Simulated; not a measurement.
# tetragonal PbO bilayer: electron bands

Tetragonal PbO bilayer; a = 4.022 Å in the plane. The plot shows bands computed with PBE (a plane-wave cutoff of 420 eV and 12 × 12 × 1 k-points). Zero is the top of the valence band.

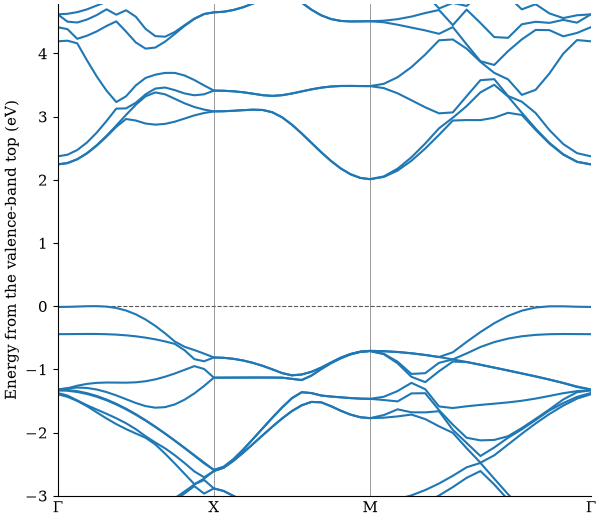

On the lines shown, the highest filled state is between Γ and X (about 25 % of the way from Γ), the lowest empty one at M. The gap between them is 2.01 eV and indirect; the smallest vertical gap is 2.25 eV, at Γ. Another maximum, between Γ and M (about 12 % of the way from Γ), lies only 3 meV lower. Gaps from PBE tend to fall short of measured ones, often by a third or more. Spin–orbit coupling is left out.

| point | highest filled (eV) | lowest empty (eV) | difference (eV) |
| --- | --- | --- | --- |
| Γ | −0.01 | 2.24 | 2.25 |
| X | −0.81 | 3.08 | 3.89 |
| M | −0.71 | 2.01 | 2.72 |

The run (SCF, bands and DOS, PBE-D3(BJ), PbO, 8 atoms, k-mesh 12×12×1, cutoff 420 eV) took 35 s on 4 threads of Intel Xeon 6975P-C (Granite Rapids), shared host.
